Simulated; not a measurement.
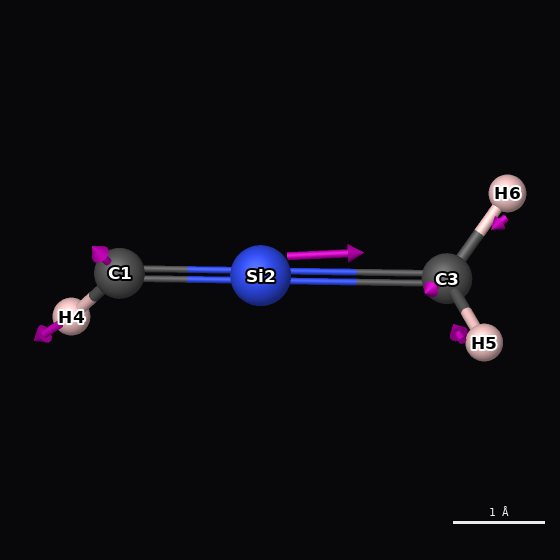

Arrows show the forces on the atoms, 0.1 Å of arrow for 1 eV/Å; forces under a tenth of the largest aren't drawn. Charge −1, singlet. Level of theory: PBE0-D4/def2-TZVPPD.

**On which atom is the force largest, and how large is it?**

On Si2: 8.57 eV/Å.

List the force components in the frame of the picture (x right, y up, z towards the viewer), in eV/Å.

```csv
atom,Fx,Fy,Fz
C1,−1.77,1.75,2.43
Si2,8.56,0.41,0.00
C3,−1.17,−0.79,1.82
H4,−2.94,−1.89,−2.69
H5,−1.03,1.86,−2.08
H6,−1.65,−1.33,0.52
```

Timing: the PBE0-D4/def2-TZVPPD run behind this (6 atoms in its input) took 1.2 s (wall time) on 4 threads (processor not recorded). The program was a development build.
